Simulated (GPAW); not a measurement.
# HfS2 (1T monolayer): G0W0 on several meshes in GPAW

How does the mesh move the gap of HfS2 (1T monolayer)?

Program: GPAW 26.7.0. Level of theory: LDA and many-body steps on it, plane waves. Results are calculated unless marked as measured.

## 1. Starting point

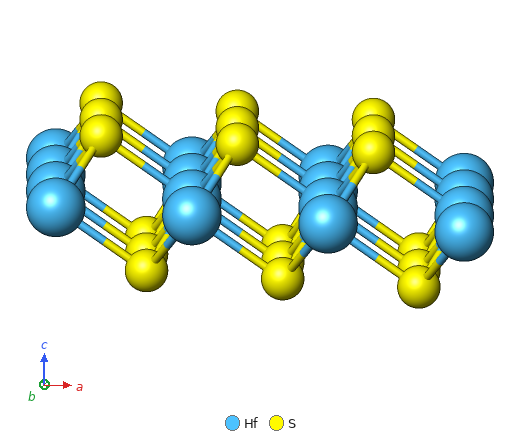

Start, viewed nearly edge on; hafnium blue, sulfur yellow. 3×3×1 cells are drawn. Some periodic images of atoms are drawn too.

The cell holds 3 atoms: 1 Hf and 2 S. Cell: a = 3.565 Å, b = 3.565 Å, c = 14.300 Å, α = 90.0°, β = 90.0°, γ = 120.0°. Vacuum lies along c.

As a file:

```cif
data_structure
_symmetry_space_group_name_H-M 'P 1'
_symmetry_Int_Tables_number 1
_cell_length_a 3.5649
_cell_length_b 3.5649
_cell_length_c 14.3000
_cell_angle_alpha 90.000
_cell_angle_beta 90.000
_cell_angle_gamma 120.000
_cell_volume 157.39
loop_
_atom_site_label
_atom_site_type_symbol
_atom_site_fract_x
_atom_site_fract_y
_atom_site_fract_z
_atom_site_occupancy
Hf1 Hf 0.00000 0.00000 0.50000 1
S2 S 0.33333 0.66667 0.60063 1
S3 S 0.66667 0.33333 0.39937 1
```

The structure was relaxed with LDA. The runs that relaxed it are not among those shown. Spin-orbit coupling is left out unless a step names it.

## 2. Empty states on the mesh, 12×12×1 mesh, 367 bands

This step: GPAW 26.7.0; DFT, LDA, plane waves, PAW.

The sums over transitions need many empty states on a uniform mesh; this step solves for them.

run.py

```python
import json
import numpy as np
from gpaw.mpi import world
from gpaw import GPAW

calc = GPAW('gs.gpw').fixed_density(kpts={'size': (12, 12, 1), 'gamma': True},
    parallel={'domain': 1, 'band': 1},
    txt='nscf.txt')
calc.diagonalize_full_hamiltonian(nbands=367)
calc.write('full.gpw', mode='all')
res = {}
kpts = calc.get_ibz_k_points()
res['kpts'] = kpts
res['eigenvalues'] = [calc.get_eigenvalues(kpt=k) for k in range(len(kpts))]
res['n_electrons'] = calc.get_number_of_electrons()

if world.rank == 0:
    with open('result.json', 'w') as f:
        json.dump(res, f, default=lambda x: x.tolist())
```

Launch:

```
$ mpirun -n 16 gpaw python run.py
```

Numbers of over 12 decimals in the logs are rounded to 6 here.

What it wrote:

```text
Diagonalizing LCAO Hamiltonian
Converting LCAO to pw mode
convergence criteria:
- Maximum integral of absolute [eigenst]ate change: 4e-08 eV^2 / valence electron
maximum number of iterations: 100

SCF iterations
|iter     |     time |      energy | eigst |  dens |
|iter:   1|  |             | +0.68 |       |
|iter:   2|  |             | -0.59 |       |
|iter:   3|  |             | -1.63 |       |
[...]
|iter:  12|  |             | -6.82 |       |
|iter:  13|  |             | -7.32 |       |
|iter:  14|  |             | -7.71c|       |
SCF steps: 14
  __  _  _
 | _ |_)|_||  |
 |__||  | ||/\| - 26.7.0

Input parameters:
  mode=PW(ecut=450.000000),
  convergence={'density': 1e-06, 'bands': -3},
  gpts=array([18, 18, 70]),
  kpts=MonkhorstPack(size=(12, 12, 1), gamma=True),
  maxiter=100,
  nbands=19,
  occupations=Occupations(name='fermi-dirac', width=0.001, fixmagmom=False),
  parallel={'domain': 1, 'band': 1},
  xc=XC(name='LDA')
Matrix size: 3421x3421
# Writing to full.gpw (mode='all')
  [... matrices ...]

timing:  # [seconds]
  Total: 84.592  # ━━━━━━━━━━━━━━━━━━━━━━━━━━━━━━━━━━━━━━━━━━━━━━━━━━━━━━━━━━
```

The job ended after 89 s (16 MPI ranks of Arm Neoverse V2, shared host; peak memory 14 GiB).

Numbers from this step:

* gap: 1.002 eV
* k of the valence top: 0, 0, 0
* k of the conduction bottom: 0.5, 0.5, 0
* least direct gap: 1.873 eV
* k points computed: 19
* lowest point of the top converged band, above the valence top: 97.2421 eV

On this mesh the gap is 1.002 eV.

## 3. 12×12×1

G0W0 replaces the xc potential by the self-energy, built once from these orbitals. Only a window of levels is corrected, while the sums run over the empty bands that the input names.

This step: G0W0 on LDA, plane waves, PAW.

run.py

```python
import json
import numpy as np
from gpaw.mpi import world
from gpaw.response.g0w0 import G0W0

gw = G0W0('full.gpw',
    filename='gw',
    kpts=[0, 18],
    bands=(10, 14),
    ecut=60,
    nbands=166,
    truncation='2D',
    integrate_gamma='sphere',
    q0_correction=True,
    frequencies={'type': 'nonlinear', 'domega0': 0.15, 'omega2': 15.0},
    eta=0.1,
    nblocksmax=True)
gw.calculate()
res = {mode: {k: v for k, v in r.items() if k != 'sigma_eskwn'}
       for mode, r in gw.all_results.items()}

if world.rank == 0:
    with open('result.json', 'w') as f:
        json.dump(res, f, default=lambda x: x.tolist())
```

Launch:

```
$ mpirun -n 16 gpaw python run.py
```

What it wrote:

```text
Using integrator: PointIntegrator
NonLinearFrequencyDescriptor(from 0.000 to 121.535 eV, 187 points)
Nonperiodic BCs:  [False False  True]
Using integrator: PointIntegrator
NonLinearFrequencyDescriptor(from 0.000 to 121.535 eV, 187 points)
Nonperiodic BCs:  [False False  True]
Applying analytical 2D correction to W:
    Evaluating Gamma point contribution to W on a 13x13x1 grid
  ___  _ _ _
 |   || | | |
 | | || | | |
 |__ ||_____|
 |___|

BZ k-points: Symmetries present (total): 12

  [... matrices ...]
144 k-points: 12 x 12 x 1 Monkhorst-Pack grid + [1/24,1/24,0.000000]
19 k-points in the irreducible part of the Brillouin zone
       k-points in crystal coordinates                weights
   0:    -0.00000000   -0.00000000    0.00000000          1/144
   1:     0.08333333   -0.00000000    0.00000000          6/144
   2:     0.16666667   -0.08333333    0.00000000          6/144
   3:     0.16666667   -0.00000000    0.00000000          6/144
   4:     0.25000000   -0.08333333    0.00000000         12/144
   5:     0.25000000   -0.00000000    0.00000000          6/144
   6:     0.33333333   -0.16666667    0.00000000          6/144
   7:     0.33333333   -0.08333333    0.00000000         12/144
   8:     0.33333333   -0.00000000    0.00000000          6/144
   9:     0.33333333    0.33333333    0.00000000          2/144
          ...
  18:     0.50000000    0.50000000    0.00000000          3/144

Distributing spins, k-points and bands (1 x 2 x 4) over 2 processes
Number of blocks: 8

Quasi particle states:
k-points (IBZ indices): [0, 18]
Band range: (10, 14)
  [... matrices ...]
Computational parameters:
Plane wave cut-off: 60 eV
Number of bands: 166
Coulomb cutoff: 2D
Broadening: 0.1 eV

fxc modes: GW
Kernel: RPA
Using full-frequency real axis integration
Summing all q:

Calculating screened Coulomb potential
2D Coulomb truncation
NonLinearFrequencyDescriptor(from 0.000 to 121.535 eV, 187 points)
Removing empty qpoint cache files...

Calculating chi0 body with:
    Ground state adapter containing:
    Number of spins: 1
    Number of kpoints: 144
    Number of irreducible kpoints: 19
    Number of completely occupied states: 12
    Number of partially occupied states: 12
    Occupied states memory: 4.15283203125 M / cpu

    Linear response parametrization:
    q_c: [-2.0816681711721685e-17, -2.0816681711721685e-17, 0.0]
    Number of frequency points: 187
    Planewave cutoff: 60.0
    Number of bands: 166
    Number of planewaves: 163
    Broadening (eta): 0.1
    comm.size: 16
    kncomm.size: 2
    blockcomm.size: 8

    Memory estimate of potentially large arrays:
        chi0_wGG: 9.476477 M / cpu
Integrating chi0 body.

Symmetries of q_c:
    Direct symmetries (Uq -> q): 12
    Indirect symmetries (TUq -> q): 0
In total 12 allowed symmetries.

  [... matrices ...]
19 groups of equivalent kpoints. 86.805556% reduction.

Integral kind: spectral function
Integrating chi0 head and wings.

Symmetries of q_c:
    Direct symmetries (Uq -> q): 12
    Indirect symmetries (TUq -> q): 0
In total 12 allowed symmetries.

  [... matrices ...]
19 groups of equivalent kpoints. 86.805556% reduction.

Integral kind: spectral function wings

Calculating chi0 body with:
    Ground state adapter containing:
    Number of spins: 1
    Number of kpoints: 144
    Number of irreducible kpoints: 19
    Number of completely occupied states: 12
    Number of partially occupied states: 12
[... the further q-points ...]

Results:
f:      Occupation numbers
eps:     KS-eigenvalues [eV]
vxc:     KS vxc [eV]
exx:     Exact exchange [eV]
sigma:   Self-energies [eV]
dsigma:  Self-energy derivatives
Z:       Renormalization factors
qp:      QP-energies [eV]

k-point 0 (0): (-0.000, -0.000, 0.000)                GW
band       f     eps     vxc     exx   sigma  dsigma       Z      qp
                                                                   GW
  10   1.000  -1.554 -16.318 -18.199   1.520  -0.349   0.741  -1.822
  11   1.000  -1.554 -16.318 -18.199   1.520  -0.349   0.741  -1.822
  12   0.000   0.320 -16.456 -11.044  -3.616  -0.347   0.743   1.654
  13   0.000   0.320 -16.456 -11.044  -3.616  -0.347   0.743   1.654

k-point 1 (18): (0.500, 0.500, 0.000)                GW
band       f     eps     vxc     exx   sigma  dsigma       Z      qp
                                                                   GW
  10   1.000  -2.972 -14.999 -17.882   2.232  -0.409   0.710  -3.434
  11   1.000  -2.644 -15.852 -18.395   2.008  -0.371   0.730  -3.035
  12   0.000  -0.552 -15.035 -10.531  -2.983  -0.334   0.749   0.588
  13   0.000   2.553 -18.823 -12.014  -4.688  -0.344   0.744   4.131
```

Elapsed: 2.8 min, on 16 MPI ranks; peak memory 5.6 GiB; 44 min of CPU time.

This step gave:

```yaml
g0w0_gap_on_the_points_computed: 2.410 eV
least_direct_g0w0_gap_on_the_computed_points: 3.475 eV
z_at_the_valence_top: 0.7411
z_at_the_conduction_bottom: 0.7494
starting_gap_on_the_mesh: 1.002 eV
k_of_the_valence_top: 0, 0, 0
k_of_the_conduction_bottom: 0.5, 0.5, 0
```

The gap on the mesh goes from 1.00 eV to 2.41 eV, a correction of +1.41 eV.

## 4. Empty states on the mesh, 6×6×1 mesh, 176 bands

This step: DFT, LDA, plane waves, PAW.

run.py

```python
import json
import numpy as np
from gpaw.mpi import world
from gpaw import GPAW

calc = GPAW('gs.gpw').fixed_density(kpts={'size': (6, 6, 1), 'gamma': True},
    nbands=205,
    convergence={'bands': 176},
    txt='nscf.txt')
calc.write('full.gpw', mode='all')
res = {}
kpts = calc.get_ibz_k_points()
res['kpts'] = kpts
res['eigenvalues'] = [calc.get_eigenvalues(kpt=k) for k in range(len(kpts))]
res['n_electrons'] = calc.get_number_of_electrons()

if world.rank == 0:
    with open('result.json', 'w') as f:
        json.dump(res, f, default=lambda x: x.tolist())
```

Launch:

```
$ mpirun -n 16 gpaw python run.py
```

What it wrote:

```text
Diagonalizing LCAO Hamiltonian
Converting LCAO to pw mode
convergence criteria:
- Maximum integral of absolute [eigenst]ate change: 4e-08 eV^2 / valence electron
maximum number of iterations: 100

SCF iterations
|iter     |     time |      energy | eigst |  dens |
|iter:   1|  |             | +4.29 |       |
|iter:   2|  |             | +3.10 |       |
|iter:   3|  |             | +1.97 |       |
[...]
|iter:  13|  |             | -6.64 |       |
|iter:  14|  |             | -7.08 |       |
|iter:  15|  |             | -7.49c|       |
SCF steps: 15
  __  _  _
 | _ |_)|_||  |
 |__||  | ||/\| - 26.7.0

Input parameters:
  mode=PW(ecut=450.000000),
  convergence={'bands': 176},
  gpts=array([18, 18, 70]),
  kpts=MonkhorstPack(size=(6, 6, 1), gamma=True),
  maxiter=100,
  nbands=205,
  occupations=Occupations(name='fermi-dirac', width=0.001, fixmagmom=False),
  parallel={},
  xc=XC(name='LDA')
# Writing to full.gpw (mode='all')
  [... matrices ...]

timing:  # [seconds]
  Total: 0.082  # ━━━━━━━━━━━━━━━━━━━━━━━━━━━━━━━━━━━━━━━━━━━━━━━━━━━━━━━━━━━
```

It took 17 s on 16 MPI ranks; peak memory 2.6 GiB; 4.3 min of CPU time.

Numbers from this step:

* gap: 1.002 eV
* k of the valence top: 0, 0, 0
* k of the conduction bottom: 0.5, 0.5, 0
* least direct gap: 1.873 eV
* k points computed: 7
* lowest point of the top converged band, above the valence top: 58.7431 eV

On this mesh the gap is 1.002 eV.

## 5. 6×6×1

This step: G0W0 on LDA, plane waves, PAW.

run.py

```python
import json
import numpy as np
from gpaw.mpi import world
from gpaw.response.g0w0 import G0W0

gw = G0W0('full.gpw',
    filename='gw',
    kpts=[0, 6],
    bands=(10, 14),
    ecut=60,
    nbands=166,
    truncation='2D',
    integrate_gamma='sphere',
    q0_correction=True,
    frequencies={'type': 'nonlinear', 'domega0': 0.15, 'omega2': 15.0},
    eta=0.1,
    nblocksmax=True)
gw.calculate()
res = {mode: {k: v for k, v in r.items() if k != 'sigma_eskwn'}
       for mode, r in gw.all_results.items()}

if world.rank == 0:
    with open('result.json', 'w') as f:
        json.dump(res, f, default=lambda x: x.tolist())
```

Launch:

```
$ mpirun -n 16 gpaw python run.py
```

What it wrote:

```text
Using integrator: PointIntegrator
NonLinearFrequencyDescriptor(from 0.000 to 121.535 eV, 187 points)
Nonperiodic BCs:  [False False  True]
Using integrator: PointIntegrator
NonLinearFrequencyDescriptor(from 0.000 to 121.535 eV, 187 points)
Nonperiodic BCs:  [False False  True]
Applying analytical 2D correction to W:
    Evaluating Gamma point contribution to W on a 25x25x1 grid
  ___  _ _ _
 |   || | | |
 | | || | | |
 |__ ||_____|
 |___|

BZ k-points: Symmetries present (total): 12

  [... matrices ...]
36 k-points: 6 x 6 x 1 Monkhorst-Pack grid + [1/12,1/12,0.000000]
7 k-points in the irreducible part of the Brillouin zone
       k-points in crystal coordinates                weights
   0:     0.00000000    0.00000000    0.00000000          1/36
   1:     0.16666667    0.00000000    0.00000000          6/36
   2:     0.33333333   -0.16666667    0.00000000          6/36
   3:     0.33333333    0.00000000    0.00000000          6/36
   4:     0.33333333    0.33333333    0.00000000          2/36
   5:     0.50000000    0.33333333    0.00000000         12/36
   6:     0.50000000    0.50000000    0.00000000          3/36

Distributing spins, k-points and bands (1 x 2 x 4) over 2 processes
Number of blocks: 8

Quasi particle states:
k-points (IBZ indices): [0, 6]
Band range: (10, 14)
  [... matrices ...]
Computational parameters:
Plane wave cut-off: 60 eV
Number of bands: 166
Coulomb cutoff: 2D
Broadening: 0.1 eV

fxc modes: GW
Kernel: RPA
Using full-frequency real axis integration
Summing all q:

Calculating screened Coulomb potential
2D Coulomb truncation
NonLinearFrequencyDescriptor(from 0.000 to 121.535 eV, 187 points)
Removing empty qpoint cache files...

Calculating chi0 body with:
    Ground state adapter containing:
    Number of spins: 1
    Number of kpoints: 36
[...]
q_c: [1.3877787807814457e-17, 1.3877787807814457e-17, 0.0]
    Number of frequency points: 187
    Planewave cutoff: 60.0
    Number of bands: 166
    Number of planewaves: 163
    Broadening (eta): 0.1
    comm.size: 16
    kncomm.size: 2
    blockcomm.size: 8

    Memory estimate of potentially large arrays:
        chi0_wGG: 9.476477 M / cpu
Integrating chi0 body.

Symmetries of q_c:
    Direct symmetries (Uq -> q): 12
    Indirect symmetries (TUq -> q): 0
In total 12 allowed symmetries.

  [... matrices ...]
7 groups of equivalent kpoints. 80.555556% reduction.

Integral kind: spectral function
Integrating chi0 head and wings.

Symmetries of q_c:
    Direct symmetries (Uq -> q): 12
    Indirect symmetries (TUq -> q): 0
In total 12 allowed symmetries.

  [... matrices ...]
7 groups of equivalent kpoints. 80.555556% reduction.

Integral kind: spectral function wings

Calculating chi0 body with:
    Ground state adapter containing:
    Number of spins: 1
    Number of kpoints: 36
    Number of irreducible kpoints: 7
    Number of completely occupied states: 12
    Number of partially occupied states: 12
[... the further q-points ...]

Results:
f:      Occupation numbers
eps:     KS-eigenvalues [eV]
vxc:     KS vxc [eV]
exx:     Exact exchange [eV]
sigma:   Self-energies [eV]
dsigma:  Self-energy derivatives
Z:       Renormalization factors
qp:      QP-energies [eV]

k-point 0 (0): (0.000, 0.000, 0.000)                GW
band       f     eps     vxc     exx   sigma  dsigma       Z      qp
                                                                   GW
  10   1.000  -1.554 -16.318 -18.290   1.566  -0.361   0.735  -1.852
  11   1.000  -1.554 -16.318 -18.290   1.566  -0.361   0.735  -1.852
  12   0.000   0.320 -16.456 -10.977  -3.638  -0.358   0.737   1.675
[...]
k-point 1 (6): (0.500, 0.500, 0.000)                GW
band       f     eps     vxc     exx   sigma  dsigma       Z      qp
                                                                   GW
[...]
12   0.000  -0.552 -15.035 -10.473  -2.993  -0.347   0.743   0.613
  13   0.000   2.553 -18.823 -12.012  -4.646  -0.360   0.735   4.145
```

Wall time 27 s (16 MPI ranks); peak memory 5 GiB.

This step gave:

```yaml
g0w0_gap_on_the_points_computed: 2.465 eV
least_direct_g0w0_gap_on_the_computed_points: 3.527 eV
z_at_the_valence_top: 0.7346
z_at_the_conduction_bottom: 0.7425
starting_gap_on_the_mesh: 1.002 eV
k_of_the_valence_top: 0, 0, 0
k_of_the_conduction_bottom: 0.5, 0.5, 0
```

Against G0W0 in GPAW (12×12×1 mesh, 166 bands, screening to 60 eV, full frequency, Hilbert transform), the gap moves by +0.056 eV.

## 6. Side by side

Times are wall times on 16 MPI ranks of Arm Neoverse V2, shared host, good to a factor of about two.

| run | mesh | bands | screening cutoff (eV) | DFT gap (eV) | gap on the mesh (eV) | direct (eV) | time |
| --- | --- | --- | --- | --- | --- | --- | --- |
| 12×12×1 | 12×12×1 | 166 | 60 | 1.002 | 2.410 | 3.475 | 2.8 min |
| 6×6×1 | 6×6×1 | 166 | 60 | 1.002 | 2.465 | 3.527 | 27 s |

## 7. What came out

```yaml
12x12x1: 2.410 eV
6x6x1: 2.465 eV
known_limits: not at the basis limit; no spin-orbit coupling
```

What this shows: 6×6×1: +0.056 eV against 12×12×1. Bands and cutoff are finite, so the gap is not at the basis limit. The miss can reach some tenths of an eV and take either sign; the mesh is an error of its own. These stock PAW sets were not made for GW; the filled d or f shell of Hf lies in the frozen core, which bears on start and correction. In the G0W0 runs levels were corrected at 2 k points alone, so a gap called «on the mesh» is the least over those, and an edge elsewhere would be missed. The many-body steps are scalar-relativistic: spin-orbit coupling is not in them.

[Paths, hosts, dates, memory and timing lines, banners, echoed tables and standing remarks are left out of the program output.]

[Logs are printed without paths, hosts, clocks, repeated set-up lines and the standing remarks that a program may print on its own settings, such as how far it seeks lower states.]

[Runs of the session that timed out or met a known fault of the program may be left out.]

[Hosts, paths, dates, database ids (printed as entryN), source tags and the programs' standing remarks are cut or masked in the printed files.]
